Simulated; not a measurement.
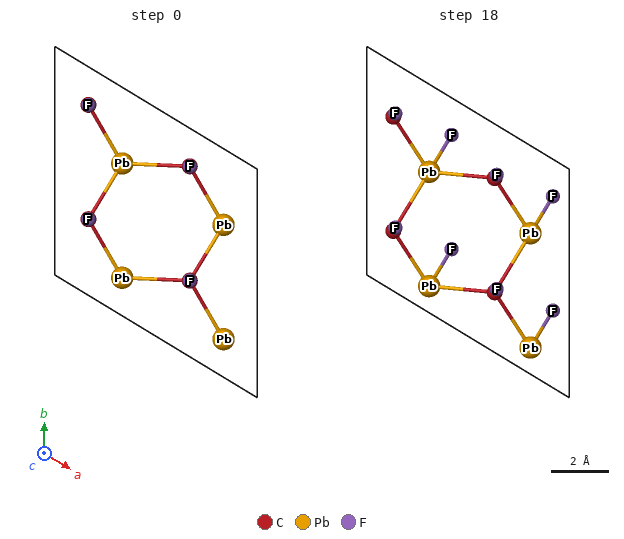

The structure of a slab of composition PbCF2 before (left) and after (right) a relaxation, at one scale.

The picture is a ball-and-stick view of the 2 × 2 repeat of the cell, outlined in the plane, without the vacuum, seen along the c axis.

Case: strain along x +0.050, atoms relaxed.

Method: DFT PBE+D3(BJ), scalar-relativistic, plane waves, PAW.

The input:
```yaml
crystal:
  lattice:
    - [4.1713446035, 0.0, 0.0]
    - [-2.0856723018, 3.4404670424, 0.0]
    - [0.0, 0.0, 32.0]
  atoms:
    - { symbol: C, position: [0.3333333333, 0.6666666667, 0.5099587036] }
    - { symbol: Pb, position: [0.6666666667, 0.3333333333, 0.489126405] }
    - { symbol: F, position: [0.3333333333, 0.6666666667, 0.553259736] }
    - { symbol: F, position: [0.6666666667, 0.3333333333, 0.4257801554] }
  periodic: [true, true, false]
basis:
  ecutwfc: 420
kpoints:
  mp_grid: { grid: [12, 12, 1] }
  band_path:
    path:
      - [0, 0, 0]
      - [0.5, 0, 0]
      - [0.333333333333, 0.333333333333, 0]
      - [0, 0, 0]
    npoints: 8
hamiltonian:
  xc: pbe
  dispersion: d3bj
scf:
  occupations: { method: gaussian, width: 0.1 }
output:
  forces: true
  stress: true
  eigenvalues: true
relax:
  adjacent_minimum: "off"
  f_tol: 0.01
  max_steps: 40
```

Question: Summarise the run.

Answer: The run was cut off at its time limit before the relaxation converged, so the last structure is only a point on the way. F4 moves most relative to the layer's centre: 1.23 Å at 73° to the normal (+c side). By element the largest moves are F 1.23 Å, C 0.49 Å, Pb 0.39 Å. The lattice vectors keep their values. Some distances before and after: C1–Pb2 2.389 → 2.553 Å, Pb2–F4 2.027 → 2.130 Å, C1–Pb2 (another image) 2.472 → 2.443 Å, C1–F3 1.386 → 1.361 Å. Bond angles that change, for instance: C1–Pb2–F4 106.2° → 153.3°, C1–Pb2–F4 105.6° → 85.8°, Pb2–C1–F3 105.6° → 110.9°. Over 14 accepted moves (18 points after the start) the energy falls by 57.0 meV per cell of the calculation. The largest force component goes from 0.22 to 0.37 eV/Å. The line search rejected the trial steps at points 1, 6, 9, 17 of the run. The forces were under the threshold at step 4, but the run went on from there. The run took about 7 core-minutes on a shared host.
